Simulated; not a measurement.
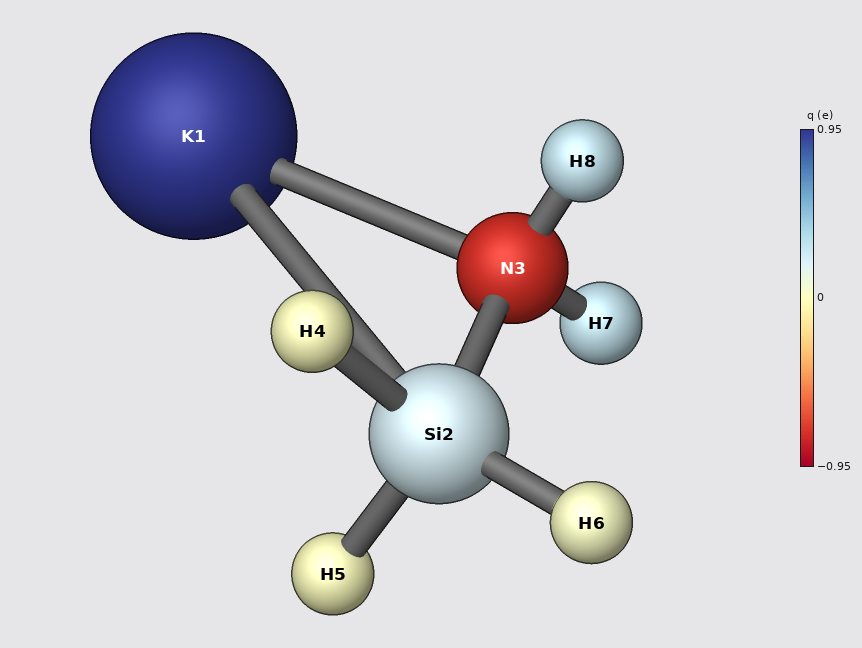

Atoms are coloured by their Mulliken charges. Charge +1, singlet. The geometry was computed by an optimisation with PBE0-D4/def2-TZVP. Method: RKS PBE0-D4/def2-TZVP.

Which atom carries the highest charge (most positive or least negative)?

K1 (0.94 e).

And the lowest?

N3 (−0.75 e).

List the Mulliken charges.

```
atom  value (e)
  K1       0.94
 Si2       0.22
  N3      −0.75
  H4       0.01
  H5       0.00
  H6       0.03
  H7       0.28
  H8       0.28
```

Mulliken values depend strongly on the basis set and can even reverse the polarity of a bond.

The PBE0-D4/def2-TZVP vibrational analysis behind this (8 atoms in its input) took 89 s on 2 threads of Arm Neoverse V1. The host was shared with other jobs. The program was a development build.
